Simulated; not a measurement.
## Electronic structure of LaTi13N14 (slab) in real space

LaTi13N14 (slab), 56 atoms, a = 6.00 Å, b = 6.00 Å, c = 26.72 Å, α = 90.00°, β = 90.00°, γ = 90.00°.

Computed without spin polarisation.

Theory: DFT PBE, scalar-relativistic, plane waves, PAW.

Core electrons are frozen (PAW), and the valence fields are smoothed inside the atomic spheres.

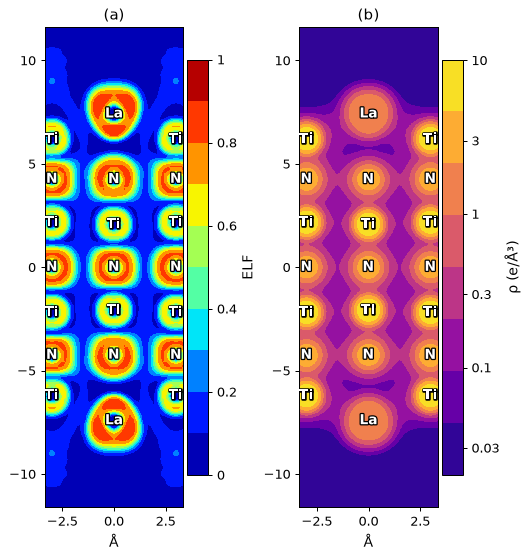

Figure 1. (a) ELF; (b) valence pseudo-density on the (010) plane of the calculation cell, a cut from vacuum to vacuum.

Question: Interpret the plot.

Answer: The plane passes through La, Ti and N nuclei.
Ti–N (1.95 Å): ρ is about 0.76 e/Å³ halfway; the ELF peaks at about 0.80 in the valence shell of N, 0.6 Å from its nucleus, and is about 0.30 at the midpoint; no shared electron pair shows on this line.
Ti–N (2.08 Å): the density is about 0.56 e/Å³ at the midpoint; the ELF peaks at about 0.80 in the valence shell of N, 0.6 Å from its nucleus, and is about 0.20 at the midpoint; no localised pair shows between them.
Ti–N (2.17 Å): the density is about 0.46 e/Å³ at the midpoint; the ELF peaks at about 0.80 in the valence shell of N, 0.7 Å from its nucleus, and is about 0.20 at the midpoint (no localised pair shows between them).
The density dies away to nearly zero in the vacuum.
The features right at La and Ti lie inside the PAW spheres, where the map follows smoothed inner orbitals and isn't to be read closely.

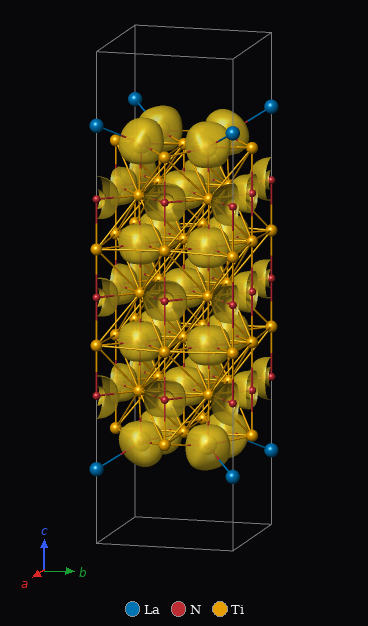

Figure 2. Isosurface of the ELF at 0.65 (yellow), seen slightly off an axis. Only the valence region is drawn (cores and ρ < 0.01 e/Å³ removed). Sticks mark near contacts.

Question: What do the ELF domains correspond to?

Answer: The surface consists of 28 regions wrapped around N (the valence shell of each), counted in one cell of 56 atoms. Counts are for one cell; the picture repeats the cell along the surface. Along the contacts the grid gives the following. La–N (2.39 Å): the ELF peaks at about 0.85 in the valence shell of N, 0.6 Å from its nucleus, and drops to about 0.25 between the two atoms: no shared electron pair shows on this line.

Question: Does the calculation give a band gap?

Answer: It is gapless in this calculation (a metal or semimetal).

The PBE relaxation behind this (56 atoms in its input) took 12 min on 4 threads of Intel Xeon 6975P-C (Granite Rapids), with a peak memory of 6 GiB. Command: `dft run input.yaml --threads 4 --pin off --max-ram 14336MiB --backend cpu --events-out ev --progress --plain --runs-dir out`. The host was shared, and the program was a development build.
